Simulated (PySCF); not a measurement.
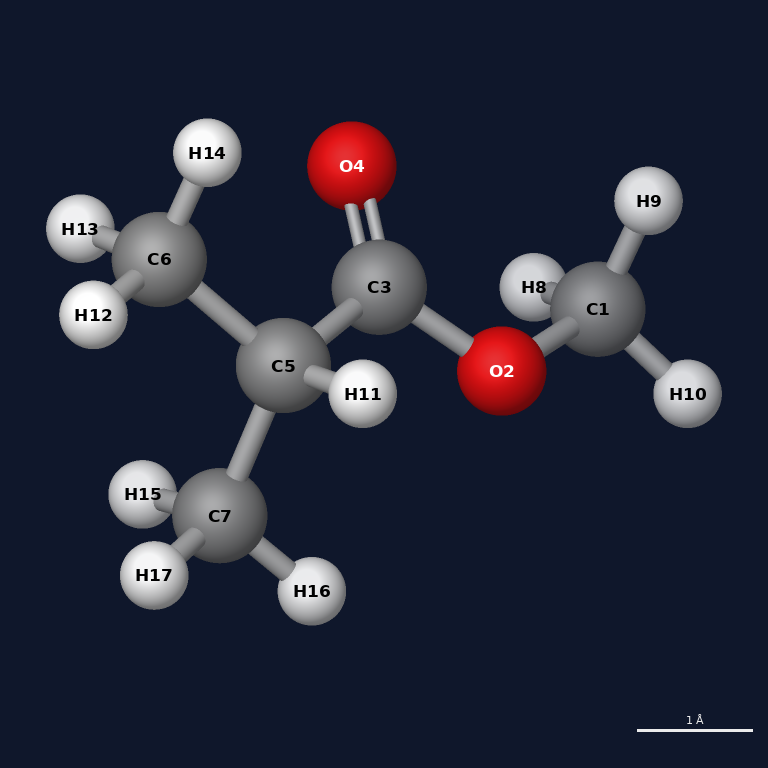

Computed geometry: PBE0-D3(BJ)/def2-SVP optimisation. No frequency run is at hand to confirm it as a minimum.

> How are the neighbours of atom 6 arranged?

C6 has 4 neighbours (C5 at 1.52, H12 at 1.10, H13 at 1.10, H14 at 1.10 Å); the arrangement is tetrahedral.

> Describe the coordination of atom 7.

C7 has 4 neighbours (C5 at 1.53, H15 at 1.10, H16 at 1.10, H17 at 1.10 Å); the arrangement is tetrahedral.

> Describe the coordination of atom 1.

C1 has 4 neighbours (O2 at 1.42, H8 at 1.10, H9 at 1.10, H10 at 1.10 Å); the arrangement is tetrahedral.

> How are the neighbours of atom 2 arranged?

O2 has 2 neighbours (C1 at 1.42, C3 at 1.34 Å); the arrangement is bent.

> What is the dihedral angle C1–O2–C3–O4?

1° in size, that is syn (eclipsed).

The PBE0-D3(BJ)/def2-SVP geometry optimisation behind this (17 atoms in its input) took 95 s on one thread (processor not recorded).
